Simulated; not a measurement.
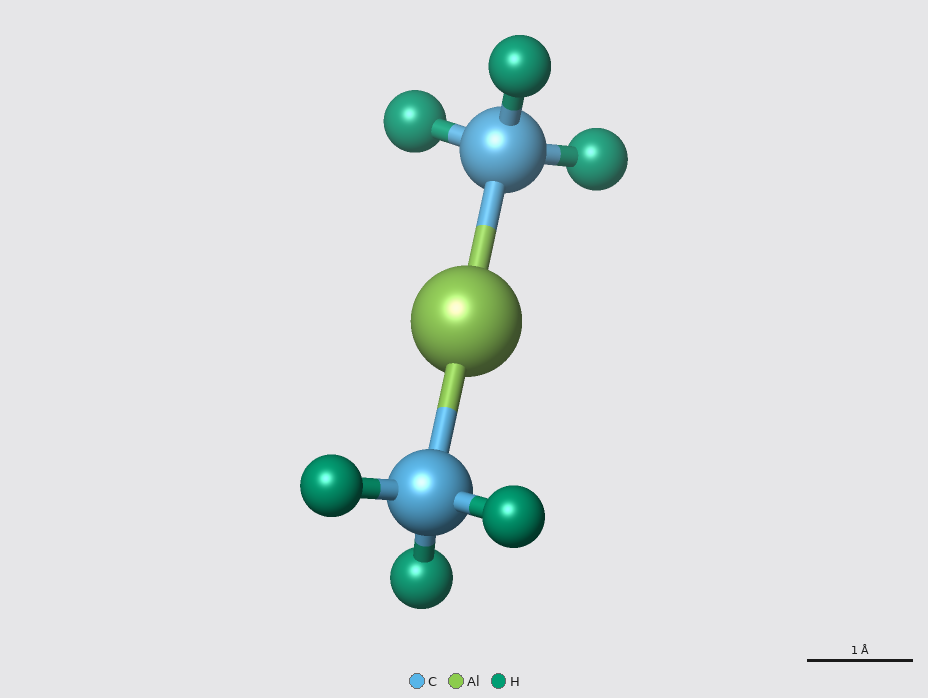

Ball-and-stick drawing of a structure. Every bond is drawn as one stick, whatever its order.

Charge +1, singlet. The geometry was computed by an optimisation with PBE0-D4/def2-TZVP. No frequency run is at hand to confirm it as a minimum.

**What is the molecular formula?**

C2H6Al(+), 9 atoms: 2 carbon, 6 hydrogen and 1 aluminium.

**Write the SMILES.**

[CH3][Al+][CH3]

**Count the bonded pairs by element.**

6 C–H, 2 C–Al.

Time and hardware: the PBE0-D4/def2-TZVP relaxation behind this (9 atoms in its input) took 4.5 s on 2 threads of AMD EPYC 9R45. The host was shared with other jobs. The program was a development build.
